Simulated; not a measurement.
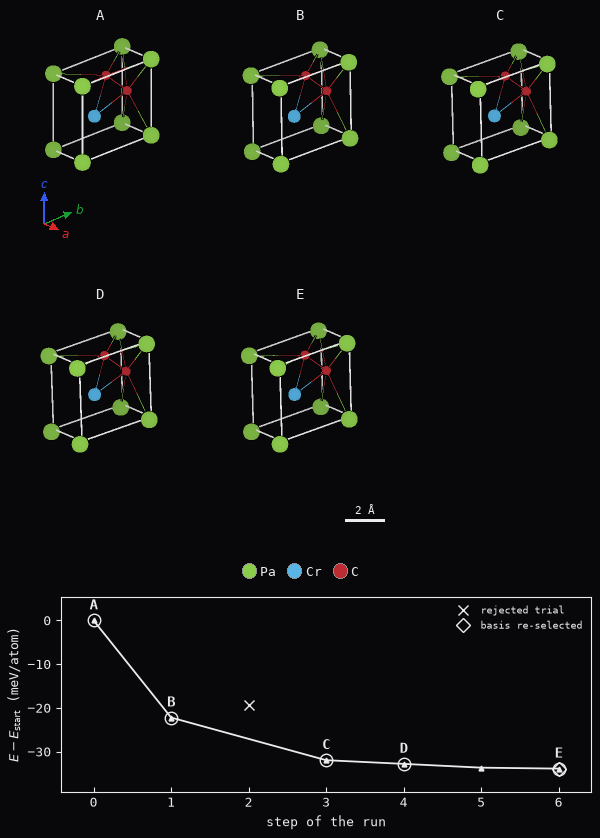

Frames of a relaxation of solid PaCrC$_{2}$ (built on the CeNiC2 type) (coarse preliminary run), marked on the history of the run. A ball-and-stick model of the cell of the calculation, seen slightly off an axis.

Theory: DFT PBEsol, scalar-relativistic, plane waves, PAW.

Input file:
```yaml
crystal:
  lattice:
    - [4.0373264077, 0.0, 0.0]
    - [0.0, 2.3713432011, 3.2100652031]
    - [0.0, -2.3713432011, 3.2100652031]
  atoms:
    - { symbol: Pa, position: [0.0, 0.0, 0.0], spin: -0.1 }
    - { symbol: Cr, position: [0.5, 0.3856, 0.3856], spin: 1.19 }
    - { symbol: C, position: [0.5, 0.5536, 0.8636] }
    - { symbol: C, position: [0.5, 0.8636, 0.5536] }
basis:
  ecutwfc: 420
  ecutrho_ratio: 4
kpoints:
  mp_grid: { grid: [6, 6, 6] }
hamiltonian:
  xc: pbesol
scf:
  occupations: { method: gaussian, width: 0.05 }
  lower_state_search: "off"
output:
  forces: true
  stress: true
  eigenvalues: true
  populations: true
magnetization:
  spin_polarized: true
relax:
  f_tol: 0.04
  max_steps: 40
  cell: { stress_tol: 0.4, fix: [volume] }
checkpoint:
  read: start.run
  write: ck
  compress: false
  write_wavefunctions: false
  write_every: 100000
```

Launched with:
```bash
dft run input.yaml --threads 4 --pin off --max-ram 4096MiB --backend cpu --events-out ev --progress --plain --runs-dir out
```

### What happens along the run?

After 4 accepted moves (6 points after the start) the energy has fallen by 33.9 meV per atom. Largest force component: 0.71 eV/Å at the start, 0.029 eV/Å at the end. Pressure: −27.68 GPa at the start and −26.20 GPa at the end. The line search rejected the trial step at point 2 of the run. The SCF was repeated once at an unchanged geometry on a basis and grid sized afresh for the cell, which shifted the energy by 0.2 meV per atom at most. The largest move relative to the cell is that of Pa1, 0.19 Å along [0 −1 −1]. By element the largest moves are Pa 0.19 Å, Cr 0.10 Å, C 0.05 Å. The drawn cell changes at constant volume: a 4.037 → 3.968 Å (−1.7 %), b = c 3.991 → 3.992 Å (0.0 %), α 72.9° → 76.4°. Some distances before and after: Pa1–C3 2.849 → 2.653 Å, Pa1–Cr2 3.194 → 3.356 Å, Pa1–C3 (another image) 2.923 → 3.048 Å, Cr2–C3 2.200 → 2.106 Å. The space group stays Amm2 (No. 38). The program noted that the starting moments weren't kept. Cost: 36 s on 4 threads of AMD EPYC 7B13 (Zen 3), on a shared host, peak memory 0.61 GiB. From step 0 to 1: Pa1 moves most (0.11 Å), energy −22.2 meV per atom. From step 1 to 3: Pa1 moves most (0.07 Å), energy −9.7 meV per atom. From step 3 to 4: Cr2 moves most (0.03 Å), energy −0.8 meV per atom. From step 4 to 6: energy −1.1 meV per atom.

```tsv
step	E − E(0), meV/atom	largest force component, eV/Å	pressure, GPa	note
0	0.00	0.7142	-27.68	
1	-22.19	0.5426	-25.29	
2	-19.38	0.5457	-22.04	rejected
3	-31.94	0.2460	-25.48	
4	-32.78	0.1431	-26.52	
5	-33.65	0.0308	-26.22	
6	-33.87	0.0293	-26.20	same geometry, new basis
```
